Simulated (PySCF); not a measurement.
**3-fluoroanisole: runs on many settings**

Which settings matter for 3-fluoroanisole (`COc1cccc(F)c1`)?

The runs use PySCF 2.14.0, with density-fitted response routines of our own; the level of theory stands in each step. All values are computed, except where a source is named. Atoms count from 0, in the outputs and in this text.

## (1) The starting structure

16 atoms, charge 0, multiplicity 1; geometry from: GFN2-xTB.

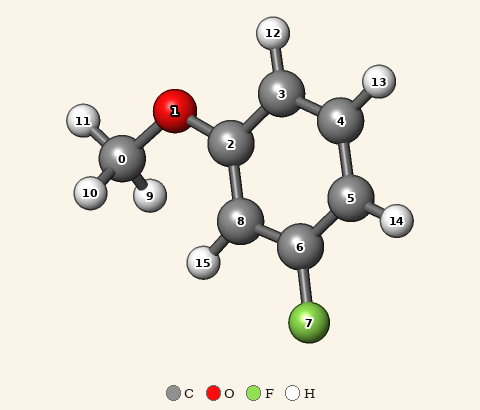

As it starts; carbon grey, oxygen red, fluorine green, hydrogen white, atoms numbered.

## (2) Nuclear shieldings: PBE0/def2-SVP

Job settings and geometry (Å):

```
{"job": {"kind": "nmr", "xc": "PBE0", "basis": "def2-SVP", "pop": true}, "charge": 0, "multiplicity": 1}
C      2.634006     0.430621     0.614212
O      1.739539    -0.648833     0.477332
C      0.421151    -0.381949     0.301532
C     -0.419006    -1.491745     0.174484
C     -1.775153    -1.327452    -0.010590
C     -2.333724    -0.059497    -0.074509
C     -1.489563     1.023507     0.054805
F     -2.005085     2.271288    -0.001243
C     -0.124474     0.895667     0.242385
H      2.639682     1.062816    -0.279299
H      2.394244     1.040653     1.490760
H      3.617695    -0.017473     0.744755
H      0.022965    -2.473696     0.226775
H     -2.409390    -2.194999    -0.107079
H     -3.390876     0.090901    -0.218679
H      0.470389     1.789136     0.336872
```

Method: GIAO PBE0/def2-SVP NMR shielding, non-relativistic, gas phase.

Run with:

```bash
OMP_NUM_THREADS=1 python probes_run.py task.json out
```

The driver reads the jobs from task.json and runs them one after another.

Standard output:

```text
coarse grid: 14120 points
cycle   1  E = -445.0360599329  dE =  1.549e+00  |g| = 6.445e-01  |ddm| = 4.934e+00
cycle   2  E = -444.9764905888  dE =  5.957e-02  |g| = 8.641e-01  |ddm| = 1.513e+00
cycle   3  E = -445.1138204835  dE = -1.373e-01  |g| = 1.248e-01  |ddm| = 9.017e-01
cycle   4  E = -445.1172567732  dE = -3.436e-03  |g| = 4.103e-02  |ddm| = 1.752e-01
cycle   5  E = -445.1176443445  dE = -3.876e-04  |g| = 1.303e-02  |ddm| = 5.595e-02
cycle   6  E = -445.1176851885  dE = -4.084e-05  |g| = 3.996e-03  |ddm| = 2.088e-02
cycle   7  E = -445.1176890557  dE = -3.867e-06  |g| = 1.355e-03  |ddm| = 5.636e-03
final grid: 138872 points
cycle   8  E = -445.1867491654  dE = -3.716e-05  |g| = 1.131e-02  |ddm| = 5.655e-02
cycle   9  E = -445.1867191938  dE =  2.997e-05  |g| = 1.708e-02  |ddm| = 2.538e-02
cycle  10  E = -445.1867760648  dE = -5.687e-05  |g| = 1.486e-03  |ddm| = 1.573e-02
cycle  11  E = -445.1867765828  dE = -5.179e-07  |g| = 2.649e-04  |ddm| = 1.878e-03
cycle  12  E = -445.1867765949  dE = -1.212e-08  |g| = 1.533e-04  |ddm| = 5.149e-04
cycle  13  E = -445.1867766010  dE = -6.136e-09  |g| = 3.240e-05  |ddm| = 2.090e-04
cycle  14  E = -445.1867766013  dE = -2.474e-10  |g| = 1.177e-05  |ddm| = 4.544e-05
converged SCF energy = -445.1867766013

GIAO shielding tensors (ppm)
atom      isotropic    diamagn.    paramagn.     s11        s22        s33       span
  0 C      143.494     242.905     -99.410    117.289    125.782    187.412     70.123
  1 O      243.413     393.804    -150.391    142.685    277.429    310.124    167.439
  2 C       37.287     257.597    -220.310    -36.966     22.693    126.133    163.099
  3 C       84.483     251.040    -166.557      5.010     69.181    179.258    174.248
  4 C       67.680     252.258    -184.579    -32.438     46.781    188.695    221.133
  5 C       90.873     251.462    -160.589     15.185     74.588    182.848    167.663
  6 C       30.929     253.189    -222.260    -49.481     45.460     96.808    146.289
  7 F      302.349     470.496    -168.147    221.843    309.680    375.524    153.682
  8 C       99.307     257.394    -158.087     35.553     79.555    182.813    147.260
  9 H       28.249      30.349      -2.100     24.807     26.102     33.838      9.032
 10 H       28.252      29.604      -1.352     24.810     26.106     33.838      9.028
 11 H       27.722      27.507       0.215     23.233     26.419     33.514     10.281
 12 H       25.037      32.797      -7.759     21.194     25.176     28.741      7.547
 13 H       24.485      30.055      -5.570     21.184     25.069     27.201      6.017
 14 H       25.200      30.315      -5.115     21.771     25.911     27.919      6.148
 15 H       25.510      35.761     -10.251     21.191     25.107     30.231      9.040
```

Wall time 32 s (1 thread of Arm Neoverse N1, shared host); peak memory 0.92 GiB.

The references, computed at this level on geometries of the same kind, shield at (ppm): 1H TMS 31.81, 13C TMS 196.2, 19F CFCl3 208.9, 17O H2O 344.6. Their shielding less the atom's gives the shift. The references are single molecules in the gas phase, so shifts against H2O, NH3, PH3, H3PO4 or CFCl3 are not on the usual liquid scales and can be off by tens of ppm. Atoms listed in one row are averaged.

| atoms | environment | σ (ppm) | δ (ppm) |
| --- | --- | --- | --- |
| C6 | aromatic carbon bearing fluorine | 30.9 | 165.2 |
| C2 | aromatic carbon bearing oxygen | 37.3 | 158.9 |
| C4 | aromatic CH | 67.7 | 128.5 |
| C3 | aromatic CH | 84.5 | 111.7 |
| C5 | aromatic CH | 90.9 | 105.3 |
| C8 | aromatic CH | 99.3 | 96.8 |
| C0 | methyl carbon bonded to O | 143.5 | 52.7 |
| H13 | hydrogen on an aromatic CH | 24.48 | 7.32 |
| H12 | hydrogen on an aromatic CH | 25.04 | 6.77 |
| H14 | hydrogen on an aromatic CH | 25.20 | 6.61 |
| H15 | hydrogen on an aromatic CH | 25.51 | 6.30 |
| H9, H10, H11 | hydrogen on a methyl carbon bonded to O | 28.07 | 3.73 |
| O1 | ether oxygen | 243.4 | 101.2 |
| F7 | aryl fluorine | 302.3 | -93.5 |

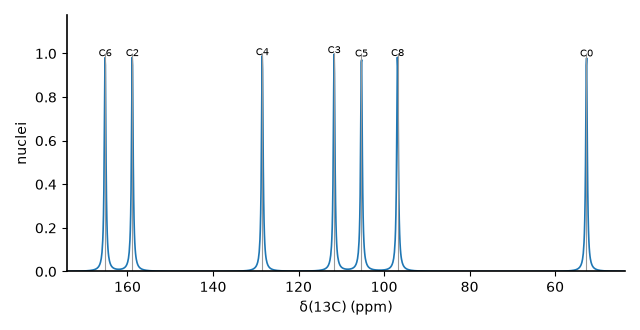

13C lines at the computed shifts, without couplings. Lines are broadened to a width of 0.45 ppm (Lorentzian).

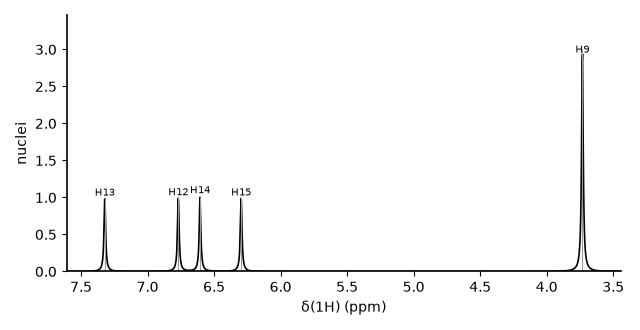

1H lines at the computed shifts, without couplings. Lines are broadened to a width of 0.01 ppm (Lorentzian).

The run also stored atomic charges by several schemes (e):

| atoms | Mulliken | IAO | Hirshfeld | ESP fit |
| --- | --- | --- | --- | --- |
| C0 | 0.12 | -0.20 | -0.03 | -0.11 |
| O1 | -0.35 | -0.31 | -0.10 | -0.32 |
| C2 | 0.22 | 0.21 | 0.08 | 0.55 |
| C3 | -0.03 | -0.20 | -0.08 | -0.50 |
| C4 | -0.01 | -0.13 | -0.04 | 0.08 |
| C5 | -0.08 | -0.22 | -0.08 | -0.46 |
| C6 | 0.29 | 0.31 | 0.09 | 0.45 |
| F7 | -0.22 | -0.27 | -0.09 | -0.20 |
| C8 | -0.16 | -0.26 | -0.10 | -0.49 |

Hirshfeld charges:

C0 -0.03; O1 -0.10; C2 0.08; C3 -0.08; C4 -0.04; C5 -0.08; C6 0.09; F7 -0.09; C8 -0.10; H9 0.04; H10 0.04; H11 0.06; H12 0.05; H13 0.05; H14 0.05; H15 0.05

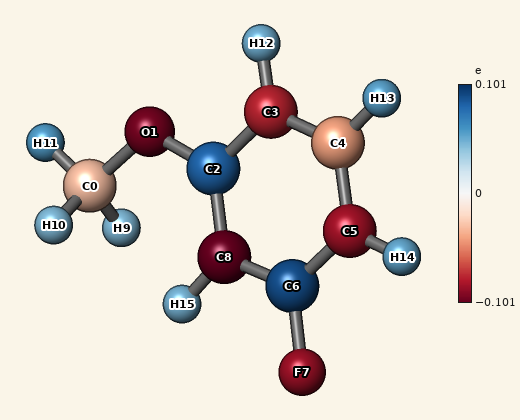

Hirshfeld charges, as colours on the atoms.

Mayer bond orders: C0–O1 0.95, O1–C2 1.11, C2–C3 1.36, C3–C4 1.42, C4–C5 1.33, C5–C6 1.40, C6–F7 1.03, C6–C8 1.34, C8–C2 1.28.

Ring of atoms C2, C3, C4, C5, C6, C8: NICS(0) -11.1, NICS(1) -10.9, NICS(1)zz -26.1 ppm (means of both faces).

## (3) TDDFT and polarisability: HCTH407/def2-SVP in dimethylsulfoxide

Same as in step 2 but for these lines:

```diff
@@ -1,2 +1,2 @@
-{"job": {"kind": "nmr", "xc": "PBE0", "basis": "def2-SVP", "pop": true}, "charge": 0, "multiplicity": 1}
+{"job": {"kind": "uv", "xc": "HCTH407", "basis": "def2-SVP", "solvent": "dimethylsulfoxide", "nstates": 3, "ntriplets": 0, "tda": false}, "charge": 0, "multiplicity": 1}
 C      2.634006     0.430621     0.614212
```

With the program's defaults for keys left out, this is: TDDFT HCTH407/def2-SVP, vertical, IEF-PCM dimethylsulfoxide (non-equilibrium linear response), core orbitals frozen in the response.

Standard output:

```text
coarse grid: 14120 points
cycle   1  E = -445.4290692608  dE =  1.221e+00  |g| = 7.750e-01  |ddm| = 5.268e+00
cycle   2  E = -445.2355102749  dE =  1.936e-01  |g| = 1.268e+00  |ddm| = 2.245e+00
cycle   3  E = -445.5400354245  dE = -3.045e-01  |g| = 2.301e-01  |ddm| = 1.474e+00
cycle   4  E = -445.5524862501  dE = -1.245e-02  |g| = 5.810e-02  |ddm| = 2.886e-01
cycle   5  E = -445.5531503489  dE = -6.641e-04  |g| = 2.535e-02  |ddm| = 7.981e-02
cycle   6  E = -445.5533149237  dE = -1.646e-04  |g| = 5.312e-03  |ddm| = 3.449e-02
cycle   7  E = -445.5533198323  dE = -4.909e-06  |g| = 3.184e-03  |ddm| = 9.496e-03
cycle   8  E = -445.5533227656  dE = -2.933e-06  |g| = 2.632e-04  |ddm| = 3.772e-03
final grid: 138872 points
cycle   9  E = -445.6182836648  dE = -9.408e-05  |g| = 1.182e-02  |ddm| = 1.016e-01
cycle  10  E = -445.6182207856  dE =  6.288e-05  |g| = 2.172e-02  |ddm| = 2.980e-02
cycle  11  E = -445.6183092339  dE = -8.845e-05  |g| = 2.453e-03  |ddm| = 2.053e-02
cycle  12  E = -445.6183106417  dE = -1.408e-06  |g| = 4.354e-04  |ddm| = 3.102e-03
cycle  13  E = -445.6183106736  dE = -3.186e-08  |g| = 2.242e-04  |ddm| = 6.572e-04
cycle  14  E = -445.6183106855  dE = -1.193e-08  |g| = 4.439e-05  |ddm| = 2.668e-04
cycle  15  E = -445.6183106859  dE = -3.942e-10  |g| = 2.113e-05  |ddm| = 6.574e-05
converged SCF energy = -445.6183106859

Static polarisability (au): isotropic 100.979, principal 51.497 112.890 138.551

Singlet excitations
state   eV       nm        f      main configurations
  1   4.9259    251.7   0.03599   H->L 0.81, H-1->L+1 0.18
  2   5.7092    217.2   0.18771   H->L+1 0.83, H-1->L 0.12
  3   6.2642    197.9   0.15573   H-1->L 0.42, H-1->L+1 0.25, H-2->L 0.20
```

Run time: 27 s. Hardware: 1 thread of Arm Neoverse N1, shared host; peak memory 0.65 GiB.

The orbitals next to the gap, with their largest atomic shares:

| orbital | eV | atoms |
| --- | --- | --- |
| HOMO−3 | -8.12 | O1 49 %, C0 13 %, C2 8 % |
| HOMO−2 | -7.83 | O1 26 %, C5 20 %, C4 18 % |
| HOMO−1 | -6.37 | C8 35 %, C4 20 %, C6 15 % |
| HOMO | -5.61 | O1 25 %, C5 24 %, C3 19 % |
| LUMO | -1.11 | C4 31 %, C8 24 %, C3 17 % |
| LUMO+1 | -0.83 | C2 27 %, C5 25 %, C6 18 % |
| LUMO+2 | 1.05 | H13 16 %, H15 12 %, H14 12 % |

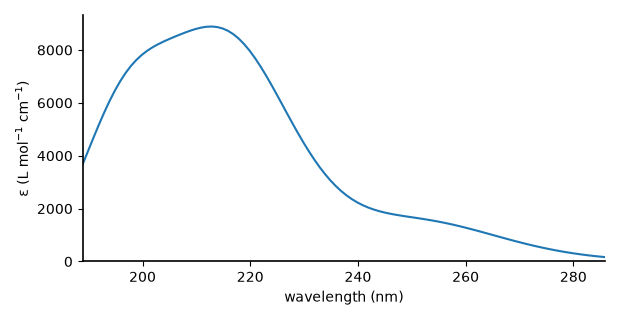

Absorption spectrum: each of the 3 states is a Gaussian band of 0.4 eV half-width at 1/e. Beyond the last state computed it falls off for lack of states.

Further results of this job:

| property | computed |
| --- | --- |
| dipole moment (D) | 1.79 |
| polarisability (Å³) | 14.96 |
| HOMO–LUMO gap (eV) | 4.50 |
| −ε(HOMO) (eV) | 5.61 |

[end of part 1 of 2]
